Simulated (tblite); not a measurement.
**C$_{4}$H$_{9}$ClSSi: geometry relaxation**

The run: geometry relaxation of C$_{4}$H$_{9}$ClSSi. Method and program: GFN2-xTB geometry optimisation, gas phase (tblite 0.8.0).

It belongs to a series of runs on one base structure; here: constitutional isomer.

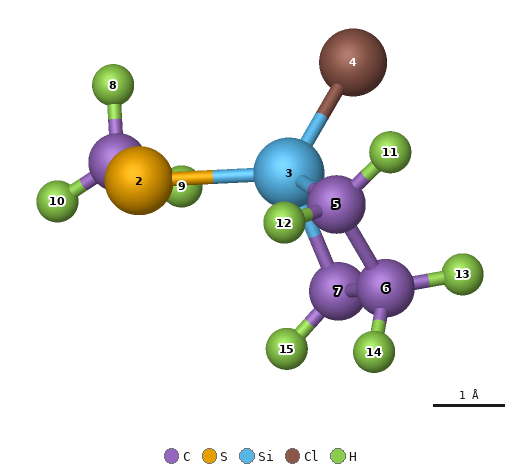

Figure 1. The structure as given in the input (ball-and-stick view, seen at a tilt; atoms are numbered from 1 in the order of the input). Bond lengths as drawn: Cl–Si 2.07 Å, C–C 1.52 to 1.53 Å, C–H 1.09 to 1.13 Å, C–S 1.84 Å, C–Si 1.86 Å and S–Si 2.15 Å.

### Input
```
{"job": {"kind": "relax", "xc": "GFN2-xTB", "basis": "xTB"}, "charge": 0, "multiplicity": 1}
C      3.035900     0.085300    -0.304800
S      1.497200     0.596000    -1.178500
Si    -0.002100     0.622000     0.361200
Cl     0.532400     1.562700     2.126800
C     -1.745000     0.884100    -0.218500
C     -2.096400    -0.510300     0.272400
C     -0.706800    -1.088900     0.526100
H      3.483800     1.023800     0.087800
H      2.728200    -0.524700     0.582500
H      3.693200    -0.511900    -0.929800
H     -2.253900     1.633800     0.430800
H     -1.884100     1.040400    -1.307700
H     -2.635100    -0.486400     1.266000
H     -2.660700    -1.067100    -0.482900
H     -0.427900    -1.794400    -0.275000
H     -0.566500    -1.455500     1.571100
```

The first line tells a small driver script what to run in tblite; the rest is the geometry in Å.

Command:
```bash
OMP_NUM_THREADS=1 python <driver script> task.json out
```

### The program's output
```
step      E/eV     max force
  0    -617.46487    2.089
  1    -617.66567    0.821
  2    -617.74609    0.715
  3    -617.83223    0.567
  4    -617.86426    0.459
  5    -617.87983    0.228
  6    -617.88896    0.251
  7    -617.89686    0.240
  8    -617.90364    0.217
  9    -617.90922    0.189
 10    -617.91361    0.164
 11    -617.91759    0.148
 12    -617.92184    0.168
 13    -617.92629    0.200
 14    -617.92999    0.148
 15    -617.93247    0.093
 16    -617.93405    0.093
 17    -617.93506    0.092
 18    -617.93570    0.058
 19    -617.93611    0.048
 20    -617.93644    0.057
 21    -617.93685    0.081
 22    -617.93738    0.085
 23    -617.93793    0.068
 24    -617.93845    0.058
 25    -617.93900    0.072
 26    -617.93965    0.087
 27    -617.94041    0.083
 28    -617.94121    0.064
 29    -617.94205    0.072
 30    -617.94310    0.096
 31    -617.94462    0.128
 32    -617.94642    0.128
 33    -617.94793    0.093
 34    -617.94909    0.080
 35    -617.95010    0.076
 36    -617.95131    0.119
 37    -617.95272    0.124
 38    -617.95398    0.105
 39    -617.95489    0.081
 40    -617.95567    0.098
 41    -617.95666    0.117
 42    -617.95843    0.128
 43    -617.96015    0.107
 44    -617.96194    0.115
 45    -617.96377    0.142
 46    -617.96522    0.146
 47    -617.96783    0.153
 48    -617.97031    0.116
 49    -617.97408    0.115
 50    -617.97496    0.093
 51    -617.97637    0.076
 52    -617.97760    0.086
 53    -617.97814    0.064
 54    -617.97867    0.047
 55    -617.97901    0.044
 56    -617.97936    0.041
 57    -617.97971    0.041
 58    -617.98005    0.036
 59    -617.98033    0.033
 60    -617.98056    0.033
 61    -617.98082    0.035
 62    -617.98107    0.032
 63    -617.98128    0.032
 64    -617.98143    0.028
 65    -617.98156    0.028
 66    -617.98168    0.031
 67    -617.98179    0.024
 68    -617.98187    0.018
 69    -617.98191    0.016
 70    -617.98193    0.014
 71    -617.98195    0.011
 72    -617.98196    0.011
 73    -617.98198    0.014
 74    -617.98201    0.019
 75    -617.98204    0.023
 76    -617.98208    0.018
 77    -617.98211    0.011
 78    -617.98212    0.009
```

### Trajectory as extended XYZ (Å, eV, eV/Å), 7 of the 79 frames kept, from step=0 to step=78
```
16
Properties=species:S:1:pos:R:3:forces:R:3 step=0 energy=-617.46487
C     3.0359    0.0853   -0.3048   -0.5720   0.2200   1.5730
S     1.4972    0.5960   -1.1785    0.5900   0.0780  -0.3850
Si   -0.0021    0.6220    0.3612    1.8860   0.8740   0.2100
Cl    0.5324    1.5627    2.1268   -0.0640  -0.2300  -0.5020
C    -1.7450    0.8841   -0.2185   -0.9420   1.2420   0.1820
C    -2.0964   -0.5103    0.2724   -1.0060  -0.6860   0.7290
C    -0.7068   -1.0889    0.5261    0.2020  -0.9970   0.8250
H     3.4838    1.0238    0.0878    0.0090  -0.7730  -0.4820
H     2.7282   -0.5247    0.5825    0.2910   0.4010  -0.7720
H     3.6932   -0.5119   -0.9298   -0.2020   0.4000  -0.1110
H    -2.2539    1.6338    0.4308    0.0750  -0.1940  -1.1130
H    -1.8841    1.0404   -1.3077   -0.1710   0.1030   0.9220
H    -2.6351   -0.4864    1.2660    0.1650   0.0340  -1.2740
H    -2.6607   -1.0671   -0.4829   -0.0750  -0.0200   0.4440
H    -0.4279   -1.7944   -0.2750    0.0680   0.0710   0.8290
H    -0.5665   -1.4555    1.5711   -0.2540  -0.5230  -1.0740
16
Properties=species:S:1:pos:R:3:forces:R:3 step=13 energy=-617.92629
C     3.0198    0.1217   -0.2624    0.0460  -0.0210   0.1090
S     1.5700    0.6893   -1.2000   -0.1200   0.0980  -0.1260
Si    0.0561    0.6104    0.3347    0.0810   0.0260  -0.0560
Cl    0.6460    1.5615    2.0169    0.0980   0.0590   0.0940
C    -1.7507    0.8979   -0.1829    0.0370   0.0560  -0.0220
C    -2.1172   -0.5206    0.2984   -0.0350  -0.0070  -0.0170
C    -0.7215   -1.1127    0.5811    0.0230  -0.0470   0.0090
H     3.5522    0.9815    0.1254    0.0460   0.0790   0.0050
H     2.7076   -0.5150    0.5530   -0.0310  -0.1060   0.0780
H     3.6495   -0.4363   -0.9442    0.0390   0.0190  -0.0700
H    -2.2848    1.6923    0.3327    0.0170  -0.0550   0.0270
H    -1.9152    1.0427   -1.2466    0.0230  -0.0560  -0.0120
H    -2.7085   -0.4772    1.2110   -0.0320  -0.0250  -0.0370
H    -2.6615   -1.0846   -0.4529   -0.0970  -0.0400   0.0090
H    -0.4143   -1.8282   -0.1782   -0.0660  -0.0410  -0.0420
H    -0.6352   -1.6139    1.5414   -0.0280   0.0620   0.0500
16
Properties=species:S:1:pos:R:3:forces:R:3 step=26 energy=-617.93965
C     3.0221    0.1365   -0.2575   -0.0400   0.0190  -0.0400
S     1.5696    0.7281   -1.2025    0.0740  -0.0430   0.0150
Si    0.0651    0.5962    0.3329   -0.0310  -0.0270  -0.0080
Cl    0.7231    1.5396    2.0021    0.0070  -0.0080   0.0450
C    -1.7423    0.8909   -0.1853    0.0100  -0.0100  -0.0180
C    -2.1312   -0.5236    0.2928    0.0320   0.0120  -0.0080
C    -0.7388   -1.1234    0.5836    0.0180   0.0110   0.0260
H     3.5420    0.9921    0.1623   -0.0170  -0.0150  -0.0150
H     2.7092   -0.5380    0.5316   -0.0020  -0.0040  -0.0390
H     3.6597   -0.3857   -0.9642    0.0060   0.0510   0.0280
H    -2.2828    1.6847    0.3215    0.0140   0.0080  -0.0010
H    -1.8807    1.0272   -1.2535   -0.0350  -0.0130  -0.0170
H    -2.7291   -0.4732    1.2005    0.0000   0.0000   0.0050
H    -2.6891   -1.0883   -0.4513    0.0140   0.0190  -0.0090
H    -0.4490   -1.8726   -0.1507   -0.0170   0.0200  -0.0010
H    -0.6554   -1.5814    1.5650   -0.0320  -0.0200   0.0370
16
Properties=species:S:1:pos:R:3:forces:R:3 step=39 energy=-617.95489
C     3.0269    0.1768   -0.2914    0.0570  -0.0250   0.0490
S     1.5566    0.6796   -1.2419   -0.0540  -0.0360   0.0460
Si    0.0837    0.5420    0.3290    0.0120  -0.0040  -0.0030
Cl    0.8100    1.3798    2.0340   -0.0240   0.0420  -0.0620
C    -1.7102    0.8864   -0.2093    0.0140   0.0030  -0.0100
C    -2.1484   -0.5046    0.2910    0.0170  -0.0020   0.0190
C    -0.7833   -1.1338    0.6424    0.0130  -0.0250   0.0210
H     3.3992    1.0311    0.2678   -0.0020  -0.0430  -0.0360
H     2.7667   -0.6305    0.3854    0.0370   0.0000  -0.0340
H     3.7697   -0.1642   -1.0069   -0.0310   0.0690   0.0300
H    -2.2254    1.7126    0.2726   -0.0050  -0.0320  -0.0080
H    -1.8414    0.9923   -1.2821    0.0170   0.0550  -0.0100
H    -2.7776   -0.4163    1.1747   -0.0040  -0.0360  -0.0150
H    -2.6866   -1.0756   -0.4632   -0.0150   0.0420   0.0210
H    -0.5062   -1.9421   -0.0306   -0.0370   0.0090  -0.0100
H    -0.7413   -1.5245    1.6561    0.0050  -0.0190   0.0020
16
Properties=species:S:1:pos:R:3:forces:R:3 step=52 energy=-617.97760
C     3.0689    0.1987   -0.3145   -0.0090  -0.0290  -0.0210
S     1.5365    0.4988   -1.2511    0.0130   0.0020   0.0130
Si    0.0969    0.4637    0.3508   -0.0290  -0.0340  -0.0210
Cl    0.8339    1.4170    1.9848    0.0120  -0.0160  -0.0170
C    -1.6709    0.8803   -0.2106    0.0050   0.0070   0.0020
C    -2.1768   -0.4882    0.2915   -0.0050   0.0500  -0.0120
C    -0.8504   -1.1651    0.6997   -0.0120   0.0300  -0.0080
H     3.2239    1.0077    0.3927    0.0250  -0.0220  -0.0360
H     2.9914   -0.7520    0.2035    0.0440   0.0170  -0.0130
H     3.8713    0.1650   -1.0458   -0.0210   0.0240   0.0800
H    -2.1554    1.7252    0.2703   -0.0080  -0.0110  -0.0020
H    -1.7799    1.0068   -1.2845   -0.0300  -0.0190   0.0160
H    -2.8391   -0.3654    1.1460   -0.0030  -0.0330  -0.0010
H    -2.7062   -1.0449   -0.4791   -0.0070   0.0130   0.0230
H    -0.6054   -2.0031    0.0522    0.0440   0.0030  -0.0210
H    -0.8464   -1.5353    1.7217   -0.0180   0.0190   0.0170
16
Properties=species:S:1:pos:R:3:forces:R:3 step=65 energy=-617.98156
C     3.0919    0.2027   -0.3190   -0.0140   0.0070   0.0120
S     1.5462    0.4247   -1.2548    0.0020   0.0010  -0.0080
Si    0.0950    0.4411    0.3388    0.0000  -0.0250   0.0130
Cl    0.8579    1.4047    1.9555   -0.0010  -0.0040  -0.0040
C    -1.6719    0.8809   -0.2124    0.0000   0.0020  -0.0010
C    -2.1938   -0.4798    0.2918    0.0030  -0.0050   0.0080
C    -0.8765   -1.1657    0.7142    0.0110  -0.0050  -0.0090
H     3.1731    0.9777    0.4350    0.0090   0.0130   0.0050
H     3.1024   -0.7792    0.1405    0.0000  -0.0200   0.0050
H     3.9012    0.2875   -1.0354    0.0060   0.0060  -0.0070
H    -2.1407    1.7317    0.2730   -0.0050   0.0020   0.0050
H    -1.7925    1.0068   -1.2845   -0.0150   0.0000  -0.0040
H    -2.8624   -0.3599    1.1416   -0.0050   0.0250   0.0060
H    -2.7250   -1.0317   -0.4806    0.0180  -0.0110  -0.0020
H    -0.6271   -2.0137    0.0806   -0.0150  -0.0050   0.0020
H    -0.8855   -1.5188    1.7431    0.0070   0.0170  -0.0200
16
Properties=species:S:1:pos:R:3:forces:R:3 step=78 energy=-617.98212
C     3.0967    0.2072   -0.3180    0.0000   0.0020   0.0000
S     1.5539    0.4178   -1.2612   -0.0030  -0.0050   0.0000
Si    0.0972    0.4294    0.3272   -0.0010   0.0000  -0.0040
Cl    0.8588    1.3886    1.9469    0.0030   0.0030   0.0040
C    -1.6705    0.8802   -0.2152   -0.0010  -0.0040   0.0010
C    -2.1965   -0.4774    0.2937    0.0000  -0.0010   0.0000
C    -0.8816   -1.1683    0.7151   -0.0060  -0.0040  -0.0030
H     3.1630    0.9747    0.4453    0.0040   0.0030   0.0040
H     3.1198   -0.7810    0.1290   -0.0030   0.0000   0.0000
H     3.9086    0.3133   -1.0291    0.0010   0.0000   0.0000
H    -2.1314    1.7321    0.2765    0.0060   0.0020  -0.0060
H    -1.8016    1.0074   -1.2860   -0.0040   0.0040   0.0040
H    -2.8660   -0.3494    1.1419    0.0030  -0.0020  -0.0020
H    -2.7260   -1.0315   -0.4783   -0.0020   0.0010   0.0060
H    -0.6464   -2.0271    0.0913    0.0040  -0.0030  -0.0040
H    -0.8855   -1.5071    1.7482   -0.0010   0.0030   0.0000
```

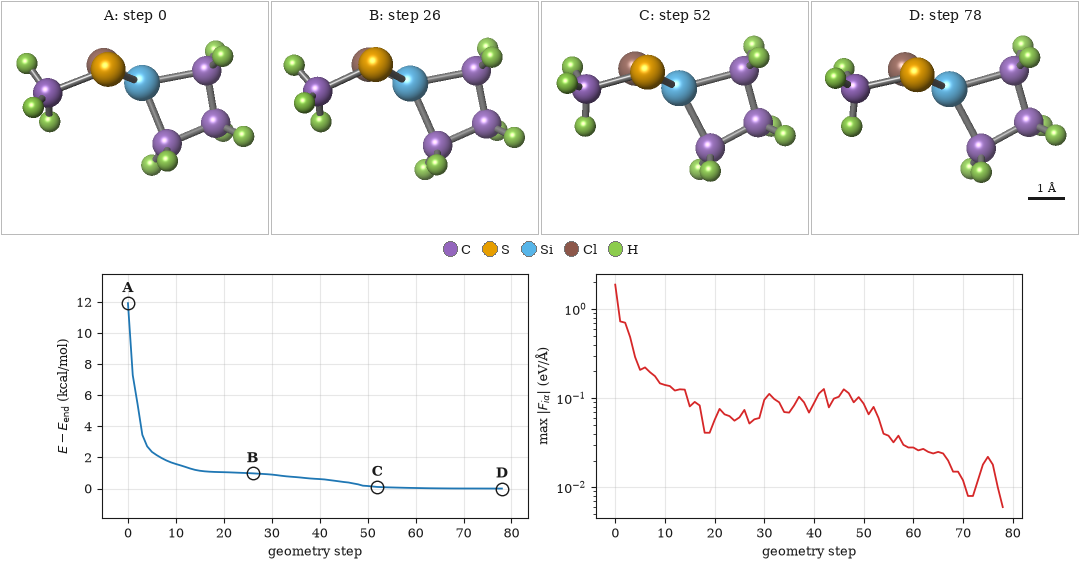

Figure 2. Frames of the relaxation (ball-and-stick view, seen at a tilt) above the curves, on which the letters mark them (steps are counted from 0).

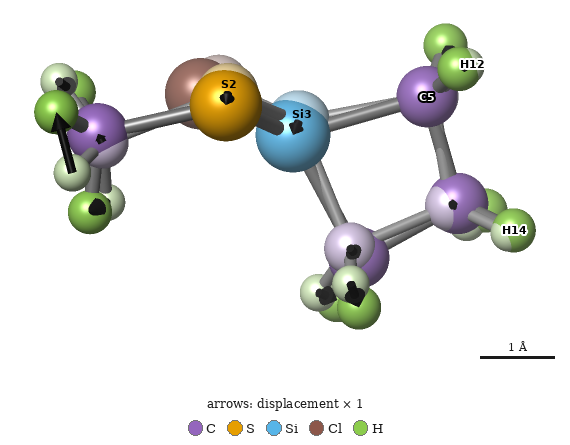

Figure 3. Start (faint) and end (solid) with the displacements as black arrows, at true length (ball-and-stick view, seen at a tilt). The two geometries are laid on each other by the best rigid fit. The atom that moves furthest after the best rigid fit is H10 (0.85 Å). Largest moves by element: H 0.85 Å, Cl 0.41 Å, C 0.27 Å, Si 0.22 Å, S 0.21 Å. Among the contacts that change: Si3–C7 1.858 → 1.913 Å, Si3–C5 1.855 → 1.903 Å, C6–H13 1.130 → 1.088 Å, Si3–Cl4 2.071 → 2.031 Å. Among the angles that change: S2–Si3–C7 108.5° → 119.4°, H15–C7–H16 116.0° → 107.4°, Si3–C7–H16 109.7° → 117.0°. Over 78 geometry steps the energy falls by 11.9 kcal/mol. Largest force component: 1.9 eV/Å at the start, 0.006 eV/Å at the end. (Atoms are counted from 1 in the order of the input.)

### Results in brief

```csv
quantity,value
outcome,converged
total energy,−617.9821 eV
hardware,"1 CPU thread, shared host"
wall time,0.67 s
peak memory,0.18 GiB
```

Hardware used: one thread of Arm Neoverse V1. The machine was shared with other jobs.
